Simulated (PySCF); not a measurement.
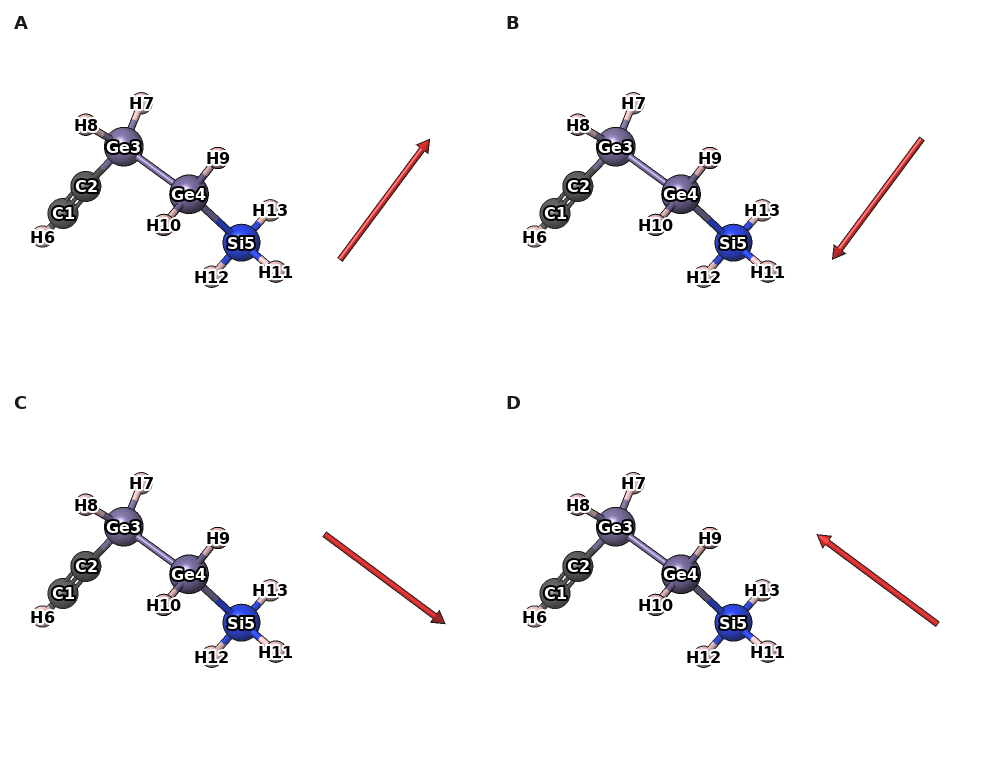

The same molecule four times, each with an arrow. The geometry was computed by an optimisation with GFN2-xTB. No frequency run is at hand to confirm it as a minimum. Method: ωB97X-D/def2-SVPD, gas phase (PySCF 2.14.0).

### Which arrow points along the dipole moment, from the negative to the positive end?

C. The dipole moment is 0.87 D; it points from the side of H8 to the side of H11 (the outermost atoms at the two ends).

The geometry is semi-empirical. Around Ge, Si such bond lengths and angles can be off by a tenth of an ångström or more and by several degrees, and values that hang on the shape move with them.

Run time: the TDDFT wB97X-D/def2-SVPD run behind this (13 atoms in its input) took 57 s of wall time on one thread of Arm Neoverse V1, with a peak memory of 0.93 GiB. The host was shared, so the time is rough.
